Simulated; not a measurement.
## Grüneisen parameters and expansion of ZnCu (Pm-3m)

Aim: how the vibrations of ZnCu shift with volume, and the expansion that follows.

Main program and level: unnamed code; DFT PBEsol, scalar-relativistic, plane waves, PAW.

**1. Starting point**

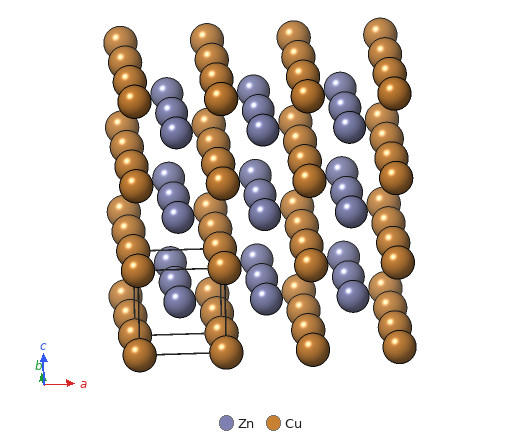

The starting structure, seen slightly off an axis (zinc blue, copper orange). 3×3×3 cells are drawn. Some periodic images of atoms are drawn too.

Coordinates:

```cif
data_structure
_symmetry_space_group_name_H-M 'P 1'
_symmetry_Int_Tables_number 1
_cell_length_a 2.9450
_cell_length_b 2.9450
_cell_length_c 2.9450
_cell_angle_alpha 90.000
_cell_angle_beta 90.000
_cell_angle_gamma 90.000
_cell_volume 25.54
loop_
_atom_site_label
_atom_site_type_symbol
_atom_site_fract_x
_atom_site_fract_y
_atom_site_fract_z
_atom_site_occupancy
Zn1 Zn 0.50000 0.50000 0.50000 1
Cu2 Cu 0.00000 0.00000 0.00000 1
```

**2. Probe on a coarse mesh**

Before spending time, one coarse run tells the gap and the pressure of the starting cell.

Contents of input.yaml:

```yaml
crystal:
  lattice:
    - [2.945, 0.0, 0.0]
    - [0.0, 2.945, 0.0]
    - [0.0, 0.0, 2.945]
  atoms:
    - { symbol: Zn, position: [0.5, 0.5, 0.5] }
    - { symbol: Cu, position: [0.0, 0.0, 0.0] }
kpoints:
  mp_grid: { grid: [6, 6, 6] }
hamiltonian:
  xc: pbesol
scf:
  occupations: { method: gaussian, width: 0.1 }
output:
  forces: true
  stress: true
  eigenvalues: true
```

Run with:

```console
$ dft run input.yaml --threads 4 --pin off --max-ram 8192MiB --backend cpu --events-out ev --progress --plain --runs-dir out
```

Numbers of over 12 decimals in the logs are rounded to 6 here.

What it wrote:

```text
Engine: dft, aarch64-unknown-linux-gnu
Pseudopotentials: kind: paw
Pseudopotential: Zn, paw, valence charge 12, recommended cutoff 420 eV (normal), Zn.paw
Pseudopotential: Cu, paw, valence charge 19, recommended cutoff 420 eV (normal), Cu.paw
Functional definition: PBEsol
  exchange = pbesol_x
  correlation = pbesol_c
Crystal: 2 atoms, lattice volume = 25.542 Å³
Basis set: ecut = 420 eV, 485 PW (Γ), exchange–correlation on 40×40×40 points (8 copies of the dense FFT grid, shifted against one another)
Bands: 20, of which v1, the nominal top of the filled ones, is band 16 counted from 1 (15 counted from 0)
Symmetry: 48 space group operations
Space group: Pm-3m (ITA 221), of the structure as read, at distance tolerance 2.9e-5 Å
k-points: 20 of 216
Non-local potential: Zn, projectors of the file, l = 0: 2, l = 1: 2, l = 2: 3, l = 3: 1
Non-local potential: Cu, projectors of the file, l = 0: 3, l = 1: 2, l = 2: 3, l = 3: 1
PAW form: soft (Blöchl's): semilocal exchange-correlation on the pseudo side does not see the compensation charge
PAW frozen core: Zn, regenerated for the run's functional, and the local potential with it (the file was generated under x = pbe(κ = 0.804, μ = 0.219515), c = pbe(β = 0.066725))
PAW frozen core: Cu, regenerated for the run's functional, and the local potential with it (the file was generated under x = pbe(κ = 0.804, μ = 0.219515), c = pbe(β = 0.066725))
PAW one-centre angular grid: Zn, 590 points (default); XC on 64 Gauss nodes
PAW one-centre angular grid: Cu, 590 points (default); XC on 64 Gauss nodes
Initial density: superposition of atomic densities (neutral atoms: chi_scale 0, normalization atom), corrected by the library's trained network
Initial wavefunctions: pseudopotential atomic-orbital guess
Functional: x = pbesol(κ = 0.804, μ = 0.123457), c = pbesol(β = 0.046)
SCF iter   1: F=—  HF=-9869.795780 eV  |F-HF|=—  |Δ(HF+E_count)|=         —  Δρ=1.61e-2  dr2=3.69e-2  ethr=1.77e-3  ⟨swp⟩=5.5  Hψ=1732  notcnv=0
preconditioner: auto → none  [insulator: Δε(μ)=0.202 eV  Ē_g=12.734 eV  σ=0.100 eV  W_gap=0.53  n_scr=6 (ndim 8)  ℏωp=35.2 eV  f_vac=0.000  D(μ)=1.55/eV (n_scr^D=18)  ε∞_Penn≈8.7]
SCF iter   2: F=—  HF=-9869.788820 eV  |F-HF|=—  |Δ(HF+E_count)|=   6.96e-3  Δρ=9.54e-4  dr2=2.06e-4  ethr=1.19e-4  ⟨swp⟩=2.0  Hψ=755  notcnv=0  defer=9
SCF iter   3: F=—  HF=-9869.788646 eV  |F-HF|=—  |Δ(HF+E_count)|=   1.75e-4  Δρ=9.67e-4  dr2=1.13e-4  ethr=6.64e-7  ⟨swp⟩=2.1  Hψ=704  notcnv=0  defer=9
SCF iter   4: F=—  HF=-9869.788669 eV  |F-HF|=—  |Δ(HF+E_count)|=   2.39e-5  Δρ=4.93e-4  dr2=3.98e-5  ethr=3.64e-7  ⟨swp⟩=2.0  Hψ=499  notcnv=0  defer=9
SCF iter   5: F=—  HF=-9869.788654 eV  |F-HF|=—  |Δ(HF+E_count)|=   1.55e-5  Δρ=3.78e-5  dr2=1.38e-7  ethr=1.28e-7  ⟨swp⟩=2.0  Hψ=564  notcnv=0  defer=9
SCF iter   6: F=-9869.788654 eV  HF=-9869.788654 eV  |F-HF|=4.74e-9  |Δ(HF+E_count)|=   7.49e-8  Δρ=2.90e-6  dr2=2.34e-9  ethr=3.23e-10  ⟨swp⟩=6.2  Hψ=1821  notcnv=0
SCF 1 converged in 6 iterations: F = -9869.788654 eV  dr2 = 2.34e-9
  greatest PAW one-centre occupation: 1.000 electrons in one spin orbital (limit 2), on the Cu atom at site 1 (counted from 0), in its partial waves of l = 0
SCF converged after 6 iterations
Free energy (F): -9869.788654 eV
Harris-Foulkes:  -9869.788654 eV  (|F-HF|=4.74e-9)
Internal energy: -9869.781342 eV  (E = F + TS)
E sigma→0 (E₀):  -9869.784998 eV
Entropy (-TS):   -0.007312 eV (-3.656 meV/atom)
Fermi energy:    14.290235 eV
--- Per-component energies (eV) ---
  E_band       = -321.781500
  E_kinetic    = 431.929182
  E_local      = -5791.696995  (includes V_loc(G=0)·N_el)
  E_nonlocal   = 1004.057053
  E_hartree    = 2522.421512
  E_xc         = -225.725613
  E_vxc        = -169.208731  (∫ρ·V_xc dr)
  E_paw        = -3414.822282  (= ΣΔE_a)
  E_vpaw       = -841.703742  (= ΣTr[D̂ρ^β])
  E_aug_tail   = -0.000046  (compensation charges beyond the density's cutoff)
  E_ewald      = -4396.947710
  E_core_change = 1.003557  (= ΣΔE_core)
  E_smearing   = -0.007312  (= −TS)
  E_closure    = 0.000000  (closes the sum)
  Σ components = -9869.788654   (vs F -9869.788654, Δ=0.00e0)
--- Forces (eV/Å), atoms counted from 1 ---
  atom   1  Zn     0.00000000     0.00000000     0.00000000
  atom   2  Cu    -0.00000000     0.00000000    -0.00000000
  max |Σ_I F_I| component: 1.71e-29 eV/Å
--- Stress (GPa, compression-positive) ---
       -4.131775       0.000000      -0.000000
        0.000000      -4.131775       0.000000
       -0.000000       0.000000      -4.131775
  P = ⅓ Tr σ = -4.1318 GPa (-41.318 kbar)
--- Band table (eV; the first three rows and the last of 20) ---
  k-point 0: bands = [... 12 lower, 11.6103, 11.6103, 11.6103, 20.4783, 20.4783, 20.4783, 25.5647, 25.5647]
  k-point 1: bands = [... 12 lower, 11.4540, 11.4540, 11.5907, 17.2911, 21.2299, 21.2299, 25.8280, 26.3474]
  k-point 2: bands = [... 12 lower, 11.1750, 11.1750, 11.5510, 13.5669, 23.2688, 23.2688, 26.6511, 27.1640]
  k-point 19: bands = [... 12 lower, 11.8696, 11.8696, 18.1513, 18.6252, 18.6252, 18.6252, 18.8429, 18.8429]
```

The job ended after 0.63 s (4 threads of Arm Neoverse N1, shared host; peak memory 0.32 GiB; 1.6 s of CPU time).

The column dr2 measures how far the density is from self-consistency, as an energy; F and HF (Harris–Foulkes) agree once it is small.

Numbers from this step:

```
pressure          : -4.132 GPa
volume per atom   : 12.77 Å³
gap on the k-mesh : 0 eV
```

The start is under -4.1 GPa at this level and looks like a metal on this mesh.

**3. Finding the static equilibrium**

Phonons are second derivatives about a minimum, so cell and atoms are relaxed first, inside the symmetry of the start.

input.yaml, the sections that differ from step 2:

```yaml
kpoints:
  mp_grid: { grid: [14, 14, 14] }
output:
  forces: true
  stress: true
  eigenvalues: true
  write_density: true
  write_potential: true
  elf: true
  volumetric_format: npy
relax:
  adjacent_minimum: "off"
  f_tol: 0.005
  max_steps: 80
  cell: { stress_tol: 0.05 }
# crystal, hamiltonian, scf: as in step 2
```

What it wrote:

```text
[...]
Crystal: 2 atoms, lattice volume = 25.542 Å³
Basis set: ecut = 420 eV, 485 PW (Γ), exchange–correlation on 40×40×40 points (8 copies of the dense FFT grid, shifted against one another)
Bands: 20, of which v1, the nominal top of the filled ones, is band 16 counted from 1 (15 counted from 0)
Symmetry: 48 space group operations
[...]
k-points: 120 of 2744
[...]
SCF iter   1: F=—  HF=-9869.878414 eV  |F-HF|=—  |Δ(HF+E_count)|=         —  Δρ=1.37e-2  dr2=2.58e-2  ethr=1.77e-3  ⟨swp⟩=5.2  Hψ=10197  notcnv=0
[...]
SCF iter   6: F=-9869.873051 eV  HF=-9869.873051 eV  |F-HF|=3.69e-9  |Δ(HF+E_count)|=   3.65e-9  Δρ=3.19e-6  dr2=2.03e-9  ethr=3.23e-10  ⟨swp⟩=9.3  Hψ=16477  notcnv=0
SCF 1 converged in 6 iterations: F = -9869.873051 eV  dr2 = 2.03e-9
[...]
relax step   1: F+E_penalty+E_count = -9869.87305109 eV  Δ(F+E_penalty+E_count) = +0.000e0 eV  max|allowed force component| = 2.603e-29 eV/Å  Δτ_max = 0.0000 Å  P = -4.749 GPa  Ω = 25.542 Å³  (6 SCF iters, dr2 threshold 1.00e-7 eV, accepted)
Crystal: 2 atoms, lattice volume = 24.960 Å³
Basis set: ecut = 420 eV, 461 PW (Γ), exchange–correlation on 40×40×40 points (8 copies of the dense FFT grid, shifted against one another)
[...]
iter 1 solved again at ethr=3.58e-5 eV; its pass at ethr=3.10e-3 eV (dr2=1.11e-2 eV) is discarded
[...]
SCF iter   6: F=-9869.885862 eV  HF=-9869.885862 eV  |F-HF|=6.80e-10  |Δ(HF+E_count)|=   4.66e-8  Δρ=2.32e-6  dr2=1.08e-9  ethr=6.45e-10  ⟨swp⟩=9.0  Hψ=16948  notcnv=0
SCF 2 converged in 6 iterations: F = -9869.885862 eV  dr2 = 1.08e-9
relax step   2: F+E_penalty+E_count = -9869.88586152 eV  Δ(F+E_penalty+E_count) = -1.281e-2 eV  max|allowed force component| = 1.190e-29 eV/Å  Δτ_max = 0.0000 Å  P = -1.982 GPa  Ω = 24.960 Å³  energy of the carried Pulay correction = +4.626e-4 eV  (6 SCF iters, dr2 threshold 2.00e-7 eV, accepted)
Crystal: 2 atoms, lattice volume = 24.559 Å³
[...]
SCF iter   6: F=-9869.888501 eV  HF=-9869.888501 eV  |F-HF|=8.44e-10  |Δ(HF+E_count)|=   5.33e-8  Δρ=2.32e-6  dr2=1.08e-9  ethr=4.18e-10  ⟨swp⟩=9.0  Hψ=16887  notcnv=0
SCF 3 converged in 6 iterations: F = -9869.888501 eV  dr2 = 1.08e-9
relax step   3: F+E_penalty+E_count = -9869.88850068 eV  Δ(F+E_penalty+E_count) = -2.639e-3 eV  max|allowed force component| = 1.676e-30 eV/Å  Δτ_max = 0.0000 Å  P = +0.166 GPa  Ω = 24.559 Å³  energy of the carried Pulay correction = +7.873e-4 eV  (6 SCF iters, dr2 threshold 2.00e-7 eV, accepted)
[...]
relax step   4: F+E_penalty+E_count = -9869.88849216 eV  Δ(F+E_penalty+E_count) = +8.524e-6 eV  max|allowed force component| = 6.212e-30 eV/Å  Δτ_max = 0.0000 Å  P = +0.002 GPa  Ω = 24.588 Å³  energy of the carried Pulay correction = +7.634e-4 eV  (6 SCF iters, accepted)
[...]
SCF iter   6: F=-9869.887687 eV  HF=-9869.887687 eV  |F-HF|=1.82e-12  |Δ(HF+E_count)|=  1.24e-10  Δρ=1.25e-7  dr2=1.12e-12  ethr=1.00e-12  ⟨swp⟩=4.5  Hψ=11069  notcnv=0
SCF 5 converged in 6 iterations: F = -9869.887687 eV  dr2 = 1.12e-12
relax step   5: F+E_penalty+E_count = -9869.88768682 eV  Δ(F+E_penalty+E_count) = +8.053e-4 eV  max|allowed force component| = 1.841e-30 eV/Å  Δτ_max = 0.0000 Å  P = +0.018 GPa  Ω = 24.588 Å³  stress off target by 1.75e-2 GPa  SCF on the basis re-selected at this cell (its energy is not comparable with the rows above)  (6 SCF iters)
basis re-selected at this cell: Δ(F+E_penalty+E_count) = +8.053e-4 eV, ΔP = +0.015 GPa vs the last step (what re-selecting the basis moved, of the pressure what is left beyond the Pulay correction that the steps carried, after the strain that the cell walked since its last selection, with what the two solves' SCF thresholds leave and, on support functions, any second-order correction that the steps lacked; it is no m [...]
SCF converged after 6 iterations
Free energy (F): -9869.887687 eV
[...]
Internal energy: -9869.886263 eV  (E = F + TS)
E sigma→0 (E₀):  -9869.886975 eV
Entropy (-TS):   -0.001424 eV (-0.712 meV/atom)
Fermi energy:    15.058850 eV
[...]
--- Stress (GPa, compression-positive) ---
        0.017513      -0.000000      -0.000000
       -0.000000       0.017513      -0.000000
       -0.000000      -0.000000       0.017513
  P = ⅓ Tr σ = 0.0175 GPa (0.175 kbar)
--- Band table (eV; the first three rows and the last of 120) ---
  k-point 0: bands = [... 12 lower, 12.2843, 12.2843, 12.2843, 21.3286, 21.3286, 21.3286, 26.5249, 26.5249]
  k-point 1: bands = [... 12 lower, 12.2496, 12.2496, 12.2799, 20.4465, 21.4761, 21.4761, 26.5727, 27.0386]
  k-point 2: bands = [... 12 lower, 12.1556, 12.1556, 12.2675, 18.7117, 21.9078, 21.9078, 26.7174, 27.4088]
  k-point 119: bands = [... 12 lower, 12.5569, 12.5569, 19.1398, 19.4332, 19.4332, 19.4332, 19.6870, 19.6870]
--- Relaxed structure (4 steps of the walk, 4 accepted, 1 SCFs on fresh bases) ---
  F+E_penalty+E_count = -9869.88768682 eV   max|allowed force component| = 1.841e-30 eV/Å   (the final SCF, on the basis selected at the relaxed cell)
  cell:  # Å, volume = 24.5883 Å³
    - [2.907880, 0, 0]
    - [0, 2.907880, 0]
    - [0, 0, 2.907880]
  atoms:
    - { symbol: Zn, position: [0.5, 0.5, 0.5] }
    - { symbol: Cu, position: [0.0, 0, 0] }
```

Wall time 8.5 s (4 threads); peak memory 0.42 GiB; 30 s of CPU time.

The steps of the relaxation:

| step | energy less that of the first step (eV) | largest force component (eV/Å) | pressure (GPa) | volume (Å³) |
| --- | --- | --- | --- | --- |
| 1 | 0.0000 | 0.0000 | -4.75 | 25.54 |
| 2 | -0.0128 | 0.0000 | -1.98 | 24.96 |
| 3 | -0.0154 | 0.0000 | 0.17 | 24.56 |
| 4 | -0.0154 | 0.0000 | 0.00 | 24.59 |
| 5* | -0.0146 | 0.0000 | 0.02 | 24.59 |

Relaxation steps marked * repeat the geometry before them on a plane-wave basis chosen anew for their cell, so energy and pressure can jump there.

Forces are held to the 48 operations that the run works with; a distortion that breaks them can't arise in this run.

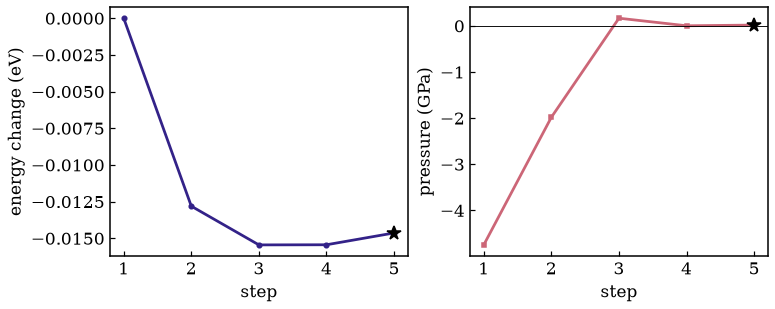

Energy and pressure along the relaxation. Stars mark steps on a basis chosen anew.

| conventional cell, symmetrised | before | after | change |
| --- | --- | --- | --- |
| a (Å) | 2.945 | 2.908 | -1.3 % |
| b (Å) | 2.945 | 2.908 | -1.3 % |
| c (Å) | 2.945 | 2.908 | -1.3 % |
| volume (Å³/atom) | 12.77 | 12.29 | -3.7 % |

The relaxed structure:

```cif
data_structure
_symmetry_space_group_name_H-M 'P 1'
_symmetry_Int_Tables_number 1
_cell_length_a 2.9079
_cell_length_b 2.9079
_cell_length_c 2.9079
_cell_angle_alpha 90.000
_cell_angle_beta 90.000
_cell_angle_gamma 90.000
_cell_volume 24.59
loop_
_atom_site_label
_atom_site_type_symbol
_atom_site_fract_x
_atom_site_fract_y
_atom_site_fract_z
_atom_site_occupancy
Zn1 Zn 0.50000 0.50000 0.50000 1
Cu2 Cu 0.00000 0.00000 0.00000 1
```

This step gave:

```
pressure        : 0.01751 GPa
volume per atom : 12.29 Å³
```

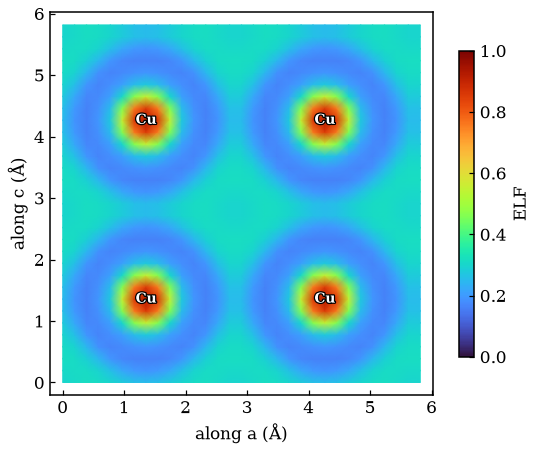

ELF in the ac plane at fractional y = 0.000, with atoms of Cu within 0.2 Å of it. It is the smooth field of the valence electrons, not physical close to the nuclei. The map starts off the cell's origin, so that atoms lie inside it.

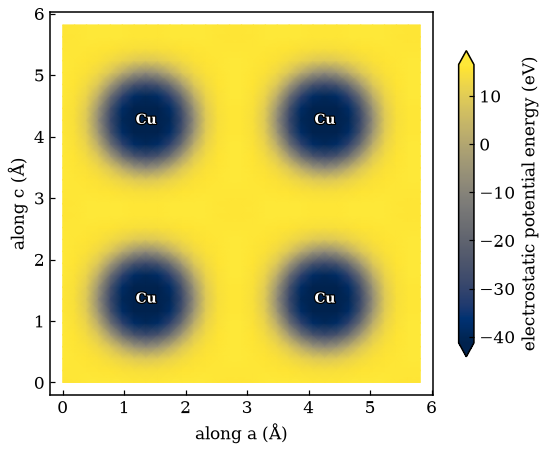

Electrostatic potential energy in the ac plane at fractional y = 0.000, with atoms of Cu within 0.2 Å of it. With pseudopotentials it is smooth inside the atoms' cores, unlike the true potential. The map starts off the cell's origin, so that atoms lie inside it.

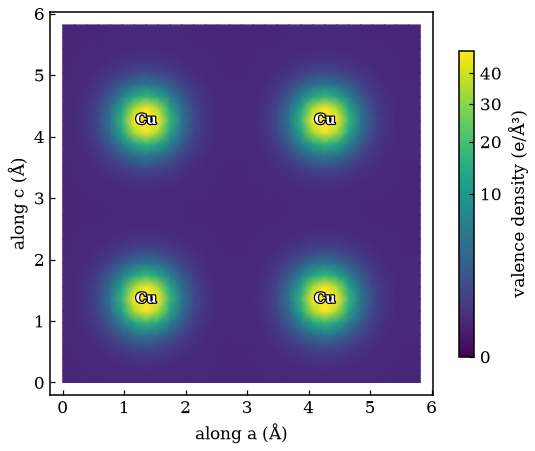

Valence density in the ac plane at fractional y = 0.000, with atoms of Cu within 0.2 Å of it. It is the smooth field of the valence electrons, not physical close to the nuclei. The map starts off the cell's origin, so that atoms lie inside it. The colour scale is stretched toward low values.

The relaxation ends with a pressure of 0.02 GPa.

[end of part 1 of 4]

[Logs are printed without paths, hosts, clocks, repeated set-up lines and the standing remarks that a program may print on its own settings, such as how far it seeks lower states.]

[Hosts, paths, dates, database ids (printed as entryN), source tags and the programs' standing remarks are cut or masked in the printed files.]

[A step with changed settings may run another functional than the one named; its input shows which.]

[Of the runs on displaced cells, only some may be shown.]
